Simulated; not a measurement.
# WTe₂: electron bands under strain

A single layer of WTe₂ with a hexagonal cell, 3.6 Å from its lowest to its highest nuclei; a = 3.558 Å in the plane. Calculated with the PBE functional (a plane-wave cutoff of 420 eV and 12 × 12 × 1 k-points). Changes of the cell edges count from the unstrained cell. Each panel has its zero at its own valence-band top.

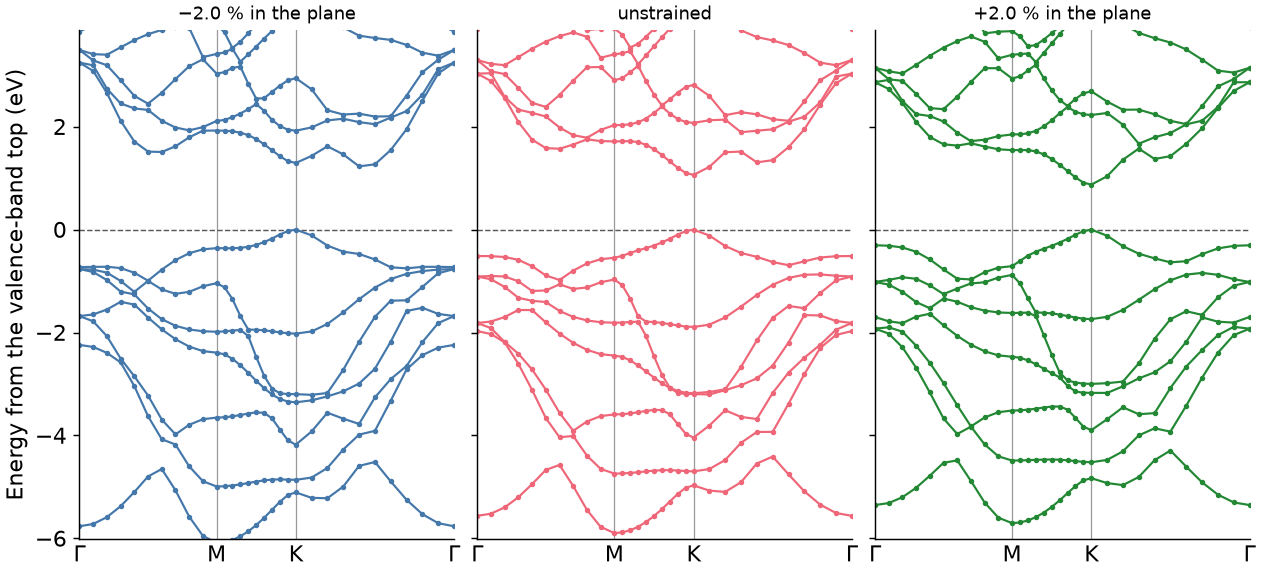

| cell | gap on the path (eV) | smallest vertical gap (eV) | valence top | conduction bottom |
| --- | --- | --- | --- | --- |
| −2.0 % in the plane | 1.23 | 1.29 | K | between K and Γ (about 40 % of the way from K) |
| unstrained | 1.06 | 1.06 | K | K |
| +2.0 % in the plane | 0.87 | 0.87 | K | K |

The gap on this path is largest at −2.0 % in the plane, 1.23 eV, and smallest at +2.0 % in the plane, 0.87 eV. PBE as a rule gives too small a gap, so the measured one is probably larger. Spin–orbit coupling is left out.

Wall times of the underlying runs (SCF and bands, PBE, Te2W, 3 atoms, k-mesh 12×12×1, cutoff 420 eV): 3 runs, 44 to 51 s each, on 16 threads of Arm Neoverse V2, shared host.
